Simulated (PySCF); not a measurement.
# Spin–spin coupling calculation, with input and output: C₆H₆O₃

The run: spin–spin coupling calculation of C₆H₆O₃, SMILES COC(=O)c1ccco1. Method and program: B3LYP/6-31G* H:pcJ-1 indirect spin-spin coupling, non-relativistic, gas phase (PySCF 2.14.0).

The geometry comes from this level: GFN2-xTB.

Figures and captions count atoms from 1; the log counts them from 0 in places.

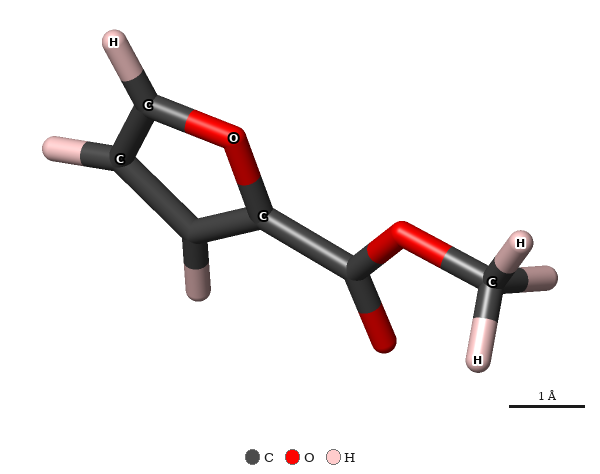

**Figure 1.** The structure as given in the input (stick view, seen at a tilt). Bond lengths as drawn: C–C 1.37 to 1.46 Å, C–H 1.07 to 1.09 Å and C–O 1.21 to 1.42 Å.

**Input**
```
{"job": {"xc": "B3LYP", "basis": {"default": "6-31G*", "H": "pcJ-1"}, "nuclei": ["H", "F", "P", "Si", "B"], "kind": "j"}, "charge": 0, "multiplicity": 1}
C      2.988777     0.379203     0.264543
O      1.582700     0.565738     0.304343
C      0.848372    -0.446219    -0.176710
O      1.315045    -1.466515    -0.622948
C     -0.586869    -0.170062    -0.098109
C     -1.645097    -0.957773    -0.486523
C     -2.807519    -0.220792    -0.189789
C     -2.373438     0.954637     0.354256
O     -1.042251     0.994087     0.413345
H      3.273009    -0.495606     0.853389
H      3.425872     1.281682     0.683496
H      3.323147     0.231514    -0.764578
H     -1.575440    -1.931644    -0.924495
H     -3.822263    -0.518416    -0.355041
H     -2.908458     1.808155     0.722909
```

The first line tells a small driver script what to run in PySCF; the rest is the geometry in Å.

Machine: 1 CPU thread, shared host.

Command:
```bash
OMP_NUM_THREADS=1 python <driver script> task.json out
```

**Output**
```
coarse grid: 13496 points
cycle   1  E = -457.7783421140  dE =  1.871e+00  |g| = 1.010e+00  |ddm| = 4.006e+00
cycle   2  E = -457.2740276990  dE =  5.043e-01  |g| = 1.894e+00  |ddm| = 2.355e+00
cycle   3  E = -457.9522806549  dE = -6.783e-01  |g| = 3.538e-01  |ddm| = 1.785e+00
cycle   4  E = -457.9753484201  dE = -2.307e-02  |g| = 1.211e-01  |ddm| = 3.545e-01
cycle   5  E = -457.9778256653  dE = -2.477e-03  |g| = 3.192e-02  |ddm| = 9.532e-02
cycle   6  E = -457.9780278576  dE = -2.022e-04  |g| = 1.336e-02  |ddm| = 3.502e-02
cycle   7  E = -457.9780671755  dE = -3.932e-05  |g| = 4.127e-03  |ddm| = 1.456e-02
cycle   8  E = -457.9780709209  dE = -3.745e-06  |g| = 8.021e-04  |ddm| = 3.759e-03
final grid: 133104 points
cycle   9  E = -457.9018071744  dE = -3.181e-05  |g| = 6.514e-03  |ddm| = 2.290e-02
cycle  10  E = -457.9017988640  dE =  8.310e-06  |g| = 9.120e-03  |ddm| = 1.283e-02
cycle  11  E = -457.9018168368  dE = -1.797e-05  |g| = 2.118e-03  |ddm| = 8.368e-03
cycle  12  E = -457.9018176850  dE = -8.482e-07  |g| = 3.726e-04  |ddm| = 1.772e-03
cycle  13  E = -457.9018177068  dE = -2.180e-08  |g| = 1.618e-04  |ddm| = 3.926e-04
cycle  14  E = -457.9018177113  dE = -4.504e-09  |g| = 6.100e-05  |ddm| = 1.564e-04
cycle  15  E = -457.9018177121  dE = -7.637e-10  |g| = 1.709e-05  |ddm| = 5.815e-05
```

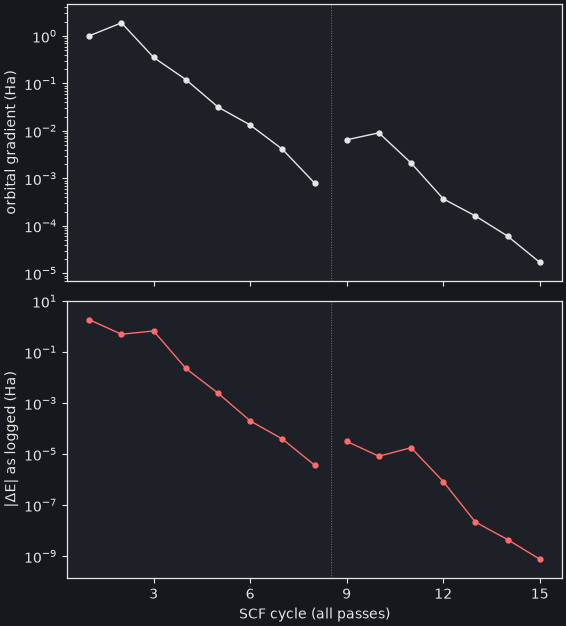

**Figure 2.** Convergence of the self-consistent field: orbital gradient and size of the energy change against the SCF cycle. The dotted line marks the change from a coarse to the final integration grid. The first 8 cycles use a coarse grid, the final grid takes over at cycle 9, and the field converges after 15 cycles in all.

```
converged SCF energy = -457.9018177121

Indirect spin-spin couplings (Hz)
  i      j    bonds     total        FC       PSO       DSO        SD
  9 H   10 H    2    -10.877   -10.243     2.036    -2.671         -
  9 H   11 H    2    -13.080   -12.626     1.836    -2.290         -
  9 H   12 H    6     -0.321    -0.114     0.422    -0.628         -
  9 H   13 H    7     -0.272     0.005     0.535    -0.812         -
  9 H   14 H    7     -0.372    -0.099     0.570    -0.844         -
 10 H   11 H    2    -10.900   -10.266     2.035    -2.669         -
 10 H   12 H    6     -0.332     0.003     0.704    -1.039         -
 10 H   13 H    7     -0.283     0.001     0.562    -0.846         -
 10 H   14 H    7     -0.186    -0.002     0.392    -0.576         -
 11 H   12 H    6     -0.320    -0.114     0.422    -0.628         -
 11 H   13 H    7     -0.273     0.004     0.536    -0.813         -
 11 H   14 H    7     -0.372    -0.098     0.571    -0.845         -
 12 H   13 H    3      4.074     4.435     0.655    -1.016         -
 13 H   14 H    3      1.826     2.325     0.714    -1.213         -
```

**Key numbers**

| quantity | value |
| --- | --- |
| outcome | converged |
| total energy | −457.901818 hartree |
| HOMO | −6.52 eV |
| LUMO | −1.03 eV |
| dipole moment | 1.89 D |
| wall time | 41 s |
| peak memory | 0.88 GiB |

Hardware: one thread of Arm Neoverse N1. The machine was shared with other jobs.
